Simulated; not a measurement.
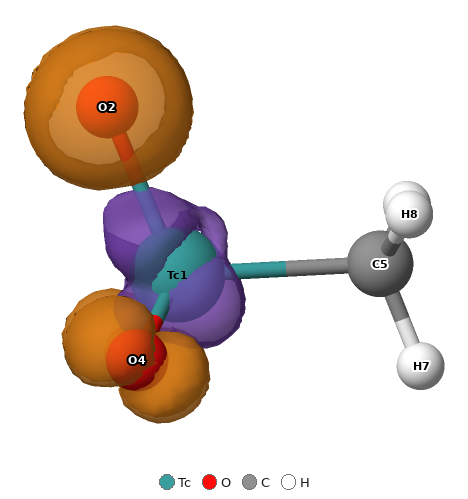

Figure. CH3O3Tc (TcO3Me) (charge +1, doublet). Isosurfaces of the spin density at +0.03 (orange) and −0.03 e/Å³ (purple), seen across its widest extent.

Geometry: B3LYP-D4/def2-SVP; core potentials replace the inner electrons of Tc.

Level of theory: UKS PBE0-D4/def2-TZVP.

```
atom    x (Å)    y (Å)    z (Å)
  Tc   0.4499   0.7814   0.2992
   O   0.4077   0.8194   2.1200
   O   1.9956   0.6760  -0.2695
   O  -0.3612   2.0651  -0.3475
   C  -0.5095  -0.8854  -0.3728
   H   0.0208  -1.7460   0.0756
   H  -0.4466  -0.9069  -1.4758
   H  -1.5566  -0.8036  -0.0293
```

**Where is the unpaired spin?**

The unpaired spin (1 electron) lies mostly on O2 (about 0.9), O3 (about 0.1) and O4 (about 0.1), in electrons by Hirshfeld's partition, with opposite, polarisation-induced spin on Tc1.

Time and hardware: the PBE0-D4/def2-TZVP single point behind this (8 atoms in its input) took 9.5 s of wall time on 4 threads of Arm Neoverse V2. The host was shared with other jobs. The program was a development build.
